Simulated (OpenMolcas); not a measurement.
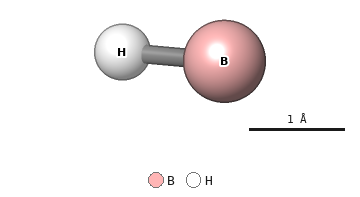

The input geometry (ball-and-stick view, seen at a tilt).

## Run report: BH, excited-state calculation (part 1 of 4)

The run: excited-state calculation of BH (borane(1)), SMILES [BH]. Method and program: CASPT2/ANO-XS-VDZP, DKH2 (OpenMolcas 26.06).

Some settings of this run were made unusual or wrong on purpose.

Input:
```
* BH CASPT2
>>> EXPORT MOLCAS_PRINT=2

&GATEWAY
 Coord
 struct.xyz
 Basis
 ANO-XS-VDZP
 Group
 NoSym
 RICD

&SEWARD
 Relativistic
 R02E00

&RASSCF
 FileOrb
 $CurrDir/step2.RasOrb
 Spin
 1
 Nactel
 4 0 0
 Inactive
 1
 Ras2
 5
 CIRoot
 5 5 1
 OrbListing
 Nothing

&CASPT2
 Multistate
 all
 Shift
 5
```

File struct.xyz:
```
2

B      0.000000     0.000000     0.000000
H      0.000000     0.000000     1.232400
```

Launch command:
```bash
export MOLCAS_MEM=1860
pymolcas step20.inp > step20.log
```

Log:
```
--- Start Module: gateway ---

                                              &GATEWAY

                       available to each process: 1.9 GB of memory, 1 thread

++    Symmetry information:
      ---------------------

                    Character Table for C1

                             E
                    a        1  x, y, xy, Rz, z, xz, Ry, yz, Rx, I
--

++    Basis set information:
      ----------------------

      Basis set label: B.ANO-XS...3S2P1D.

      Electronic valence basis set:
      ------------------
      Associated Effective Charge   5.000000 au
      Associated Actual Charge      5.000000 au
      Nuclear Model: Finite nucleus - Gaussian distribution
        Gaussian exponent, Xi/bohr**(-2):  7.11787E+08

      Shell  nPrim  nBasis  Cartesian Spherical Contaminant
         s       8       3        X
         p       4       2        X
         d       1       1                 X

      Basis set label: H.ANO-XS...2S1P.

      Electronic valence basis set:
      ------------------
      Associated Effective Charge   1.000000 au
      Associated Actual Charge      1.000000 au
      Nuclear Model: Finite nucleus - Gaussian distribution
        Gaussian exponent, Xi/bohr**(-2):  2.12482E+09

      Shell  nPrim  nBasis  Cartesian Spherical Contaminant
         s       4       2        X
         p       1       1        X
--

++    Molecular structure info:
      -------------------------

                    ************************************************
                    **** Cartesian Coordinates / bohr, angstrom ****
                    ************************************************

     Center  Label                x              y              z                     x              y              z
        1      B1               0.000000       0.000000       0.000000              0.000000       0.000000       0.000000
        2      H2               0.000000       0.000000       2.328898              0.000000       0.000000       1.232400
--

            Nuclear Potential Energy              2.14693773 au

--- Stop Module: gateway /rc=_RC_ALL_IS_WELL_ ---

--- Start Module: seward ---

                                              &SEWARD

                       available to each process: 1.9 GB of memory, 1 thread

               SEWARD will generate:
                  Multipole Moment integrals up to order  2
                  Kinetic Energy integrals
                  Nuclear Attraction integrals (finite nuclei - Gaussian type)
                  One-Electron Hamiltonian integrals
                  Velocity integrals
                  Relativistic Douglas-Kroll-Hess integrals:
                    - Parametrization         : EXP
                    - DKH order of Hamiltonian: 2
                    - DKH order of Properties : 0
                         - multipole moment operators
                         - electric potential operators
                         - contact operators
                  Orbital angular momentum around (  0.0000   0.0000   0.1953 )
                  Velocity quadrupole around (  0.0000   0.0000   0.1953 )
                  RI decomposed two-electron repulsion integrals stored Cholesky style
                   - acCD auxiliary basis
                   - CD Threshold:   1.00E-04

                   Integrals are discarded if absolute value <: 1.00E-14
                   Integral cutoff threshold is set to       <: 1.00E-16

            Nuclear Potential Energy              2.14693773 au

      Basis set specifications :
      Symmetry species         a
      Basis functions           19

--- Stop Module: seward /rc=_RC_ALL_IS_WELL_ ---

--- Start Module: rasscf ---

                                              &RASSCF

                       available to each process: 1.9 GB of memory, 1 thread

      Header of the ONEINT file:
      --------------------------

      OrdInt status: non-squared

      Cartesian coordinates in angstrom:
      -----------------------------------------------------
      No.  Label        X            Y            Z
      -----------------------------------------------------
       1   B1         0.00000000   0.00000000   0.00000000
       2   H2         0.00000000   0.00000000   1.23240000
      -----------------------------------------------------
      Nuclear repulsion energy =    2.14693773

++    Wave function specifications:
      -----------------------------

      Number of closed shell electrons           2
      Number of electrons in active shells       4
      Max number of holes in RAS1 space          0
      Max nr of electrons in RAS3 space          0
      Number of inactive orbitals                1
      Number of active orbitals                  5
      Number of secondary orbitals              13
      Spin quantum number                      0.0
      State symmetry                             1
--

++    Orbital specifications:
      -----------------------

      Symmetry species                           1
                                                 a
      Frozen orbitals                            0
      Inactive orbitals                          1
      Active orbitals                            5
      RAS1 orbitals                              0
      RAS2 orbitals                              5
      RAS3 orbitals                              0
      Secondary orbitals                        13
      Deleted orbitals                           0
      Number of basis functions                 19
--

++    CI expansion specifications:
      ----------------------------

      Number of CSFs                            50
      Number of spin combinations               55
      Number of determinants                   100
      Number of root(s) required                 5
      Root chosen for geometry opt.              5
      CI roots used                              1     2     3     4     5
      weights                                0.200 0.200 0.200 0.200 0.200
      highest root included in the CI            5
      max. size of the explicit Hamiltonian     50
--

++    Optimization specifications:
      ----------------------------

      RASSCF algorithm: LK RI/DF
      Maximum number of macro iterations       200
      Maximum number of SX iterations          100
      Threshold for RASSCF energy            1.000E-08
      Threshold for max MO rotation          1.000E-01
      Threshold for max BLB element          1.000E-04
      Level shift parameter                  5.000E-01
      Make Quasi-Newton update
--

      The MO-coefficients are taken from the file:
      step2.RasOrb
      Title: RASSCF average (pseudo-natural) orbitals

      Total molecular charge    0.00

      ************************************************************************************************************************
      *                                            Wave function control section                                             *
      ************************************************************************************************************************

                                         RASSCF iterations: Energy and convergence statistics
                                         ----------------------------------------------------

          iter iter root      energy       change     param      element    value   shift minimum  type update hh:mm:ss
 Nr of preliminary CI iterations:   1
        1   1    2    0   -25.03162363    0.00E+00   1.42E-06    2  19 1  4.12E-07   0.03   0.00    SX    NO    0:00:00
        2   1    2    0   -25.03162363   -6.61E-13  -4.86E-07    2  10 1  1.08E-07   0.03   0.00    SX    NO    0:00:00
        3   1    2    0   -25.03162363   -9.24E-14  -2.22E-07    2  10 1  2.46E-08   0.03   0.00    SX    NO    0:00:00
        4   1    1    0   -25.03162363    3.91E-14   0.00E+00    2  19 1  8.32E-09   0.03   0.00    SX    NO    0:00:00
      Convergence after  4 iterations
        5   1    1    0   -25.03162363   -3.20E-14   0.00E+00    2  19 1  8.32E-09   0.03   0.00    SX    NO    0:00:00

      ************************************************************************************************************************
                                                      Wave function printout:
                       occupation of active orbitals, and spin coupling of open shells (u,d: Spin up or down)
      ************************************************************************************************************************

      Note: transformation to natural orbitals
      has been made, which may change the order of the CSFs.

      printout of CI-coefficients larger than  0.05 for root  1
      energy=     -25.166051
      conf/sym  11111     Coeff  Weight
             1  22000  -0.96668 0.93448
             8  20200   0.11436 0.01308
            10  20020   0.11436 0.01308
            13  20002   0.06421 0.00412
            14  ud200   0.09589 0.00919
            16  ud020   0.09589 0.00919
            19  ud002  -0.05263 0.00277
            20  02200   0.07102 0.00504
            22  02020   0.07102 0.00504

      printout of CI-coefficients larger than  0.05 for root  2
      energy=     -25.059674
      conf/sym  11111     Coeff  Weight
             2  2ud00  -0.24636 0.06069
             3  2u0d0  -0.94575 0.89444
             6  u20d0   0.06070 0.00368
            18  ud0ud   0.12183 0.01484
            28  uu0dd  -0.07047 0.00497
            29  u02d0  -0.07741 0.00599
            37  0u2d0  -0.07589 0.00576
            44  0u0d2   0.06256 0.00391

      printout of CI-coefficients larger than  0.05 for root  3
      energy=     -25.059674
      conf/sym  11111     Coeff  Weight
             2  2ud00  -0.94575 0.89444
             3  2u0d0   0.24636 0.06069
             5  u2d00   0.06070 0.00368
            17  udu0d   0.12183 0.01484
            27  uud0d  -0.07047 0.00497
            30  u0d20   0.07741 0.00599
            38  0ud20   0.07589 0.00576
            43  0ud02   0.06256 0.00391

      printout of CI-coefficients larger than  0.05 for root  4
      energy=     -24.936360
      conf/sym  11111     Coeff  Weight
             9  20ud0  -0.98683 0.97384
            21  02ud0   0.12896 0.01663
            41  0uudd  -0.06475 0.00419
            49  00ud2   0.05227 0.00273

      printout of CI-coefficients larger than  0.05 for root  5
      energy=     -24.936360
      conf/sym  11111     Coeff  Weight
             8  20200  -0.69779 0.48692
            10  20020   0.69779 0.48692
            20  02200   0.09119 0.00832
            22  02020  -0.09119 0.00832
            39  0u20d  -0.05287 0.00280
            42  0u02d   0.05287 0.00280

      Natural orbitals and occupation numbers for root  1
      sym 1:   1.980421   1.888636   0.055738   0.055738   0.019468

      Natural orbitals and occupation numbers for root  2
      sym 1:   1.948089   0.993882   0.025487   1.000000   0.032541

      Natural orbitals and occupation numbers for root  3
      sym 1:   1.948089   0.993882   1.000000   0.025487   0.032541

      Natural orbitals and occupation numbers for root  4
      sym 1:   1.949793   0.048926   1.000000   1.000000   0.001281

      Natural orbitals and occupation numbers for root  5
      sym 1:   1.949793   0.048926   1.000000   1.000000   0.001281

      ************************************************************************************************************************
      *                                                    Final results                                                     *
      ************************************************************************************************************************

++    Final optimization conditions:
      ------------------------------

      Average CI energy                             -25.03162363
      RASSCF energy for state  5                    -24.93635957
      Super-CI energy                                 0.00000000
      RASSCF energy change                           -0.00000000
      Max change in MO coefficients               0.000E+00
      Max non-diagonal density matrix element     0.000E+00
      Maximum BLB matrix element                  8.323E-09
      (orbital pair   2,  19 in symmetry   1)
      Norm of electronic gradient            4.575E-02
--

      Final state energy(ies):
      ------------------------

::    RASSCF root number  1 Total energy:    -25.16605056
::    RASSCF root number  2 Total energy:    -25.05967422
::    RASSCF root number  3 Total energy:    -25.05967422
::    RASSCF root number  4 Total energy:    -24.93635957
::    RASSCF root number  5 Total energy:    -24.93635957
      Von Neumann Entropy (Root   1) =  0.44505

      Mulliken population analysis for root number:  1
      -----------------------------------------------

++    Molecular charges:
      ------------------

      Mulliken charges per centre
      ---------------------------

                B1      H2
      Total    5.0514  0.9486

      N-E     -0.0514  0.0514

      Total electronic charge=    6.000000

      Total            charge=   -0.000000
--

      Expectation values of various properties for root number:  1
      -----------------------------------------------------------

++    Molecular properties:
      ---------------------

      Charge (e):
                      =   -0.0000
      Dipole Moment (debye):
      Origin of the operator (angstrom)=    0.0000    0.0000    0.1034
                   X=  2.8324E-15               Y=  1.4634E-14               Z=  1.5708E+00           Total=  1.5708E+00
      Quadrupole Moment (debye*angstrom):
      Origin of the operator (angstrom)=    0.0000    0.0000    0.1034
                  XX= -6.6109E+00              XY=  4.6261E-14              XZ= -1.9526E-14              YY= -6.6109E+00
                  YZ= -1.5439E-14              ZZ= -9.8873E+00
      In traceless form (debye*angstrom)
                  XX=  1.6382E+00              XY=  6.9392E-14              XZ= -2.9289E-14              YY=  1.6382E+00
                  YZ= -2.3159E-14              ZZ= -3.2765E+00
--

      LoProp population analysis for root number:  1
      -----------------------------------------------

++    LoProp analysis:
      ----------------

++    Static properties:
      ------------------

      LoProp Charges per center

                   B1       H2
      Nuclear      5.0000   1.0000
      Electronic  -4.9910  -1.0090

      Total        0.0090  -0.0090
--

      Natural Bond Order analysis for root number:  1
```

Timing: the OpenMolcas run behind this (2 atoms in its input) took 1.8 s of wall time on one thread of Intel Xeon 6975P-C (Granite Rapids). The host was shared with other jobs.
